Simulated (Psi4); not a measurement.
**Run report: H2O2, single-point calculation**

H2O2, computed with CCSD/def2-SVP, RHF (Psi4 1.11).

The geometry comes from this level: PBE0-D4/def2-TZVP.

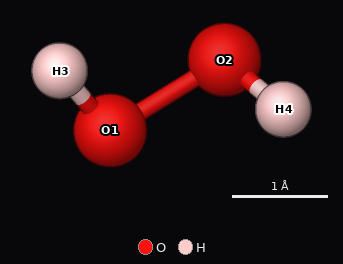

*The structure (ball-and-stick view, seen on its broad side; atoms are numbered from 1 in the order of the input).*

Bond lengths as drawn: H–O 0.96 Å and O–O 1.43 Å.

### Input file (run.py)
```python
import psi4

psi4.set_memory(1600000000)
psi4.set_num_threads(1)
psi4.set_output_file('run.log', False)

mol = psi4.geometry("""
0 1
O     -0.486800    -0.581100     0.030600
O      0.048300     0.728400     0.206900
H      0.186400    -1.117000     0.467400
H      0.252100     0.969800    -0.704900
units angstrom
symmetry c1
""")

psi4.set_options(dict(basis='def2-SVP', puream=True, scf_type='pk', num_frozen_docc=2, d_convergence=0.01, e_convergence=0.01))

energy_value, wavefunction = psi4.energy("ccsd", molecule=mol, return_wfn=True)
print('E =', round(energy_value, 9))
for k, v in sorted(psi4.core.scalar_variables().items()):
    print(f'{k:45s} {v:18.10f}')
```

Machine: 1 thread of Intel Xeon (Granite Rapids), 16 GiB of memory available, shared host.

Run as:
```bash
python run.py
```

### What the program printed
```
h
    h
    h

    -----------------------------------------------------------------------

    Memory:     1.5 GiB
    Threads:    1
                ecpint, einsums, f̶o̶r̶t̶e̶, gauxc, gcp, g̶d̶m̶a̶, geometric, g̶p̶u̶_̶d̶f̶c̶c̶,
                i̶n̶t̶e̶g̶r̶a̶t̶o̶r̶x̶x̶, i̶p̶i̶, libefp, m̶d̶i̶, m̶p̶2̶d̶, m̶r̶c̶c̶, ooo,
                o̶p̶e̶n̶f̶e̶r̶m̶i̶o̶n̶p̶s̶i̶4̶, pcmsolver, p̶s̶i̶4̶f̶o̶c̶k̶c̶i̶, p̶s̶i̶x̶a̶s̶,
                p̶y̶e̶i̶n̶s̶u̶m̶s̶, r̶e̶s̶p̶, s̶i̶m̶i̶n̶t̶, s̶n̶s̶m̶p̶2̶,
                v̶2̶r̶d̶m̶_̶c̶a̶s̶s̶c̶f̶

   => Loading Basis Set <=

    Name: DEF2-SVP
    Role: ORBITAL
    Keyword: BASIS

         ---------------------------------------------------------
                                   SCF
                              RHF Reference
                        1 Threads,   1525 MiB Core
         ---------------------------------------------------------

  ==> Geometry <==

    Molecular point group: c1
    Full point group: C1

    Geometry (in Angstrom), charge = 0, multiplicity = 1:

       Center              X                  Y                   Z               Mass
    ------------   -----------------  -----------------  -----------------  -----------------
         O           -0.293541768720    -0.646021863298    -0.074072360157    15.994914619570
         O            0.241558231280     0.663478136702     0.102227639843    15.994914619570
         H            0.379658231280    -1.181921863298     0.362727639843     1.007825032230
         H            0.445358231280     0.904878136702    -0.809572360157     1.007825032230

  Running in c1 symmetry.

  Rotational constants: A =     10.20079  B =      0.91052  C =      0.88068 [cm^-1]
  Rotational constants: A = 305812.07922  B =  27296.64642  C =  26402.17796 [MHz]
  Nuclear repulsion =   37.283118773714371

  Charge       = 0
  Multiplicity = 1
  Electrons    = 18
  Nalpha       = 9
  Nbeta        = 9

  ==> Algorithm <==

  SCF Algorithm Type is PK.
  DIIS enabled.
  MOM disabled.
  Fractional occupation disabled.
  Guess Type is SAD.
  Energy threshold   = 1.00e-02
  Density threshold  = 1.00e-02
  Integral threshold = 1.00e-12

  ==> Primary Basis <==

  Basis Set: DEF2-SVP
    Blend: DEF2-SVP
    Number of shells: 18
    Number of basis functions: 38
    Number of Cartesian functions: 40
    Spherical Harmonics?: true
    Max angular momentum: 2

  ==> Integral Setup <==

  Using in-core PK algorithm.
   Calculation information:
      Number of atoms:                   4
      Number of AO shells:              18
      Number of primitives:             34
      Number of atomic orbitals:        40
      Number of basis functions:        38

      Integral cutoff                 1.00e-12
      Number of threads:                 1

  Performing in-core PK
  Using 549822 doubles for integral storage.
  We computed 14599 shell quartets total.
  Whereas there are 14706 unique shell quartets.

  ==> DiskJK: Disk-Based J/K Matrices <==

    J tasked:                  Yes
    K tasked:                  Yes
    wK tasked:                  No
    Memory [MiB]:             1144
    Schwarz Cutoff:          1E-12

  Minimum eigenvalue in the overlap matrix is 2.1142319299E-02.
  Reciprocal condition number of the overlap matrix is 5.4543714763E-03.
    Using symmetric orthogonalization.

  ==> Pre-Iterations <==

  SCF Guess: Superposition of Atomic Densities via on-the-fly atomic UHF (no occupation information).

   -------------------------
    Irrep   Nso     Nmo
   -------------------------
     A         38      38
   -------------------------
    Total      38      38
   -------------------------

  ==> Iterations <==

                        Total Energy        Delta E     RMS |[F,P]|

   @RHF iter SAD:  -149.89871173855178   -1.49899e+02   0.00000e+00
   @RHF iter   1:  -150.60642377110193   -7.07712e-01   8.02928e-03 ADIIS/DIIS
   @RHF iter   2:  -150.64708141735437   -4.06576e-02   2.51701e-03 ADIIS/DIIS
   @RHF iter   3:  -150.65052349554369   -3.44208e-03   6.81552e-04 ADIIS/DIIS
  Energy and wave function converged.

  ==> Post-Iterations <==

    Orbital Energies [Eh]
    ---------------------

    Doubly Occupied:

       1A    -20.611256     2A    -20.611066     3A     -1.459937
       4A     -1.181774     5A     -0.714523     6A     -0.705234
       7A     -0.609303     8A     -0.508260     9A     -0.475203

    Virtual:

      10A      0.180652    11A      0.193611    12A      0.325165
      13A      0.826225    14A      0.831608    15A      1.138981
      16A      1.140625    17A      1.178041    18A      1.233448
      19A      1.259824    20A      1.284125    21A      1.460314
      22A      1.534007    23A      1.594158    24A      1.639233
      25A      1.773726    26A      1.948003    27A      2.520771
      28A      2.541357    29A      2.773796    30A      2.815716
      31A      2.908538    32A      3.282587    33A      3.342018
      34A      3.508171    35A      3.608231    36A      3.885402
      37A      4.014431    38A      4.302225

    Final Occupation by Irrep:
              A
    DOCC [     9 ]
    NA   [     9 ]
    NB   [     9 ]

  @RHF Final Energy:  -150.65052349554369

   => Energetics <=

    Nuclear Repulsion Energy =             37.2831187737143708
    One-Electron Energy =                -282.1710748831447404
    Two-Electron Energy =                  94.2374326138866962
    Total Energy =                       -150.6505234955436663

Computation Completed

Properties will be evaluated at   0.000000,   0.000000,   0.000000 [a0]

Properties computed using the SCF density matrix

 Multipole Moments:

 ------------------------------------------------------------------------------------
     Multipole            Electronic (a.u.)      Nuclear  (a.u.)        Total (a.u.)
 ------------------------------------------------------------------------------------

 L = 1.  Multiply by 2.5417464519 to convert [e a0] to [Debye]
 Dipole X            :         -0.0992433            0.7731780            0.6739347
 Dipole Y            :          0.0333511           -0.2596362           -0.2262851
 Dipole Z            :          0.0537691           -0.4187680           -0.3649989
 Magnitude           :                                                    0.7991352

 ------------------------------------------------------------------------------------

	total time  =          0 seconds =       0.00 minutes
 MINTS: Wrapper to libmints.

   Calculation information:
      Number of threads:                 1
      Number of atoms:                   4
      Number of AO shells:              18
      Number of SO shells:              18
      Number of primitives:             34
      Number of atomic orbitals:        40
      Number of basis functions:        38

      Number of irreps:                  1
      Integral cutoff                 1.00e-12
      Number of functions per irrep: [  38 ]

 OEINTS: Overlap, kinetic, potential, dipole, and quadrupole integrals
         stored in file 35.

      Computing two-electron integrals...done
      Computed 264523 non-zero two-electron integrals.
        Stored in file 33.

	Wfn Parameters:
	--------------------
	Wavefunction         = CCSD
	Number of irreps     = 1
	Number of MOs        = 38
	Number of active MOs = 36
	AO-Basis             = NONE
	Semicanonical        = false
	Reference            = RHF
	Print Level          = 1

	IRREP	# MOs	# FZDC	# DOCC	# SOCC	# VIRT	# FZVR
	-----	-----	------	------	------	------	------
	 A	   38	    2	    7	    0	    29	    0
	Transforming integrals...
	IWL integrals will be deleted.
	(OO|OO)...
	Presorting SO-basis two-electron integrals.
	Sorting File: SO Ints (nn|nn) nbuckets = 1
	Constructing frozen core operators
	Starting first half-transformation.
	Sorting half-transformed integrals.
	First half integral transformation complete.
	Starting second half-transformation.
	Two-electron integral transformation complete.
	(OO|OV)...
	Starting second half-transformation.
	Two-electron integral transformation complete.
	(OO|VV)...
	Starting second half-transformation.
	Two-electron integral transformation complete.
	(OV|OO)...
	Starting first half-transformation.
	Sorting half-transformed integrals.
	First half integral transformation complete.
	Starting second half-transformation.
	Two-electron integral transformation complete.
	(OV|OV)...
	Starting second half-transformation.
	Two-electron integral transformation complete.
	(OV|VV)...
	Starting second half-transformation.
	Two-electron integral transformation complete.
	(VV|OO)...
	Starting first half-transformation.
	Sorting half-transformed integrals.
	First half integral transformation complete.
	Starting second half-transformation.
	Two-electron integral transformation complete.
	(VV|OV)...
	Starting second half-transformation.
	Two-electron integral transformation complete.
	(VV|VV)...
	Starting second half-transformation.
	Two-electron integral transformation complete.
	Frozen core energy     =   -131.88342266898167

	Size of irrep 0 of <ab|cd> integrals:      0.707 (MW) /      5.658 (MB)
	Total:                                     0.707 (MW) /      5.658 (MB)

	Size of irrep 0 of <ia|bc> integrals:      0.171 (MW) /      1.366 (MB)
	Total:                                     0.171 (MW) /      1.366 (MB)

	Size of irrep 0 of tijab amplitudes:       0.041 (MW) /      0.330 (MB)
	Total:                                     0.041 (MW) /      0.330 (MB)

	Nuclear Rep. energy          =     37.28311877371437
	SCF energy                   =   -150.65052349554369
	One-electron energy          =   -100.74437720171120
	Two-electron energy          =     44.69376257779732
	Reference energy             =   -150.65091851918118

	total time  =          0 seconds =       0.00 minutes
            **************************
            *                        *
            *        CCENERGY        *
            *                        *
            **************************

    Nuclear Rep. energy (wfn)     =   37.283118773714371
    SCF energy          (wfn)     = -150.650523495543695
    Reference energy    (file100) = -150.650918519181175

    Input parameters:
    -----------------
    Wave function   =     CCSD
    Reference wfn   =     RHF
    Brueckner       =     No
    Memory (Mbytes) =     1600.0
    Maxiter         =     50
    R_Convergence   =     1.0e-07
    E_Convergence   =     1.0e-02
    Restart         =     Yes
    DIIS            =     Yes
    AO Basis        =     NONE
    ABCD            =     NEW
    Cache Level     =     2
    Cache Type      =     LOW
    Print Level     =     1
    Num. of threads =     1
    # Amps to Print =     10
    Print MP2 Amps? =     No
    Analyze T2 Amps =     No
    Print Pair Ener =     No
    Local CC        =     No
    SCS-MP2         =     False
    SCSN-MP2        =     False
    SCS-CCSD        =     False

MP2 correlation energy -0.3832693260448323
                Solving CC Amplitude Equations
                ------------------------------
  Iter             Energy              RMS        T1Diag      D1Diag    New D1Diag    D2Diag
  ----     ---------------------    ---------   ----------  ----------  ----------   --------
     0        -0.383269326044832    0.000e+00    0.000000    0.000000    0.000000    0.148820
     1        -0.386487060184884    4.424e-02    0.006844    0.017007    0.017007    0.152225
     2        -0.396012152024013    1.742e-02    0.007747    0.018943    0.018943    0.163709
     3        -0.397767157445138    6.112e-03    0.008823    0.021227    0.021227    0.168498
     4        -0.397837166868372    1.595e-03    0.008977    0.021398    0.021398    0.169555
     5        -0.397877935451159    5.464e-04    0.009049    0.021453    0.021453    0.169798
     6        -0.397868462755205    1.979e-04    0.009076    0.021457    0.021457    0.169793
     7        -0.397865340834814    6.594e-05    0.009083    0.021456    0.021456    0.169784
     8        -0.397865209827708    2.737e-05    0.009086    0.021455    0.021455    0.169781
     9        -0.397864658291816    1.302e-05    0.009087    0.021455    0.021455    0.169780
    10        -0.397865138552396    6.149e-06    0.009087    0.021455    0.021455    0.169780
    11        -0.397865069952825    1.987e-06    0.009087    0.021455    0.021455    0.169780
    12        -0.397865140105299    6.247e-07    0.009087    0.021455    0.021455    0.169780
    13        -0.397865140279963    1.705e-07    0.009087    0.021455    0.021455    0.169780
    14        -0.397865141545742    6.111e-08    0.009087    0.021455    0.021455    0.169780

    Iterations converged.

    Largest TIA Amplitudes:
              3   1         0.0142097215
              4  11        -0.0084256631
              5  11        -0.0074344487
              2  18        -0.0072558315
              4   9         0.0072545656
              2   7         0.0070180110
              6   1         0.0061747999
              4  16        -0.0060311937
              4   6        -0.0060156332
              2   0         0.0059370311

    Largest TIjAb Amplitudes:
      4   4   2   2        -0.0584108553
      2   2   2   2        -0.0419274015
      2   4   2   2         0.0359093430
      4   2   2   2         0.0359093430
      5   5   2   2        -0.0310033842
      5   5   5   5        -0.0259804299
      4   4   1   2        -0.0253295558
      4   4   2   1        -0.0253295558
      6   6   6   6        -0.0234945860
      4   5   2   2        -0.0229318923

    SCF energy       (wfn)                    = -150.650523495543695
    Reference energy (file100)                = -150.650918519181175

    Opposite-spin MP2 correlation energy      =   -0.285525024942013
    Same-spin MP2 correlation energy          =   -0.097744301102820
    Singles MP2 correlation energy            =   -0.000000000000000
    MP2 correlation energy                    =   -0.383269326044832
      * MP2 total energy                      = -151.034187845226000

    Opposite-spin CCSD correlation energy     =   -0.312783075315353
    Same-spin CCSD correlation energy         =   -0.085082066230389
    Singles CCSD correlation energy           =    0.000000000000000
    CCSD correlation energy                   =   -0.397865141545742
      * CCSD total energy                     = -151.048783660726912
```

### Standard output
```
E = -151.048783661
CC D1 DIAGNOSTIC                                    0.0214547292
CC D2 DIAGNOSTIC                                    0.1697803217
CC NEW D1 DIAGNOSTIC                                0.0214547292
CC T1 DIAGNOSTIC                                    0.0090870205
CCSD CORRELATION ENERGY                            -0.3978651415
CCSD DOUBLES ENERGY                                -0.3978651415
CCSD ITERATIONS                                    14.0000000000
CCSD OPPOSITE-SPIN CORRELATION ENERGY              -0.3127830753
CCSD SAME-SPIN CORRELATION ENERGY                  -0.0850820662
CCSD SINGLES ENERGY                                 0.0000000000
CCSD TOTAL ENERGY                                -151.0487836607
CURRENT CORRELATION ENERGY                         -0.3978651415
CURRENT ENERGY                                   -151.0487836607
CURRENT REFERENCE ENERGY                         -150.6505234955
DD SOLVATION ENERGY                                 0.0000000000
HF KINETIC ENERGY                                 150.4049953219
HF POTENTIAL ENERGY                              -301.0555188175
HF TOTAL ENERGY                                  -150.6505234955
HF VIRIAL RATIO                                     2.0016324469
MP2 CORRELATION ENERGY                             -0.3832693260
MP2 DOUBLES ENERGY                                 -0.3832693260
MP2 OPPOSITE-SPIN CORRELATION ENERGY               -0.2855250249
MP2 SAME-SPIN CORRELATION ENERGY                   -0.0977443011
MP2 SINGLES ENERGY                                 -0.0000000000
MP2 TOTAL ENERGY                                 -151.0341878452
NUCLEAR REPULSION ENERGY                           37.2831187737
ONE-ELECTRON ENERGY                              -282.1710748831
PCM POLARIZATION ENERGY                             0.0000000000
PE ENERGY                                           0.0000000000
SCF ITERATION ENERGY                             -150.6505234955
SCF ITERATIONS                                      3.0000000000
SCF TOTAL ENERGY                                 -150.6505234955
TWO-ELECTRON ENERGY                                94.2374326139
```

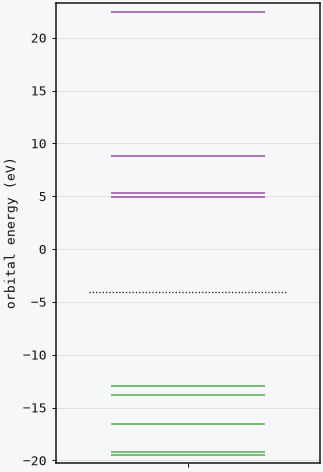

*Orbital energies near the frontier (SCF reference); the dotted line parts filled from empty levels, and levels within 0.02 eV of each other stand side by side.*

Highest filled −12.93 eV, lowest empty 4.92 eV, 17.85 eV apart.

### Summary

- outcome: converged
- total energy: −151.048784 hartree
- SCF energy: −150.650523 hartree
- MP2 energy: −151.034188 hartree
- CCSD energy: −151.048784 hartree
- correlation energy: −0.397865 hartree
- basis functions: 38
- T1 diagnostic: 0.009
- HOMO of the SCF reference: −12.93 eV
- LUMO of the SCF reference: 4.92 eV
- wall time: 2.1 s
- peak memory: 0.19 GiB

### Notes

These settings are looser than, or depart from, a standard set-up, so the numbers are not reference values for this system.
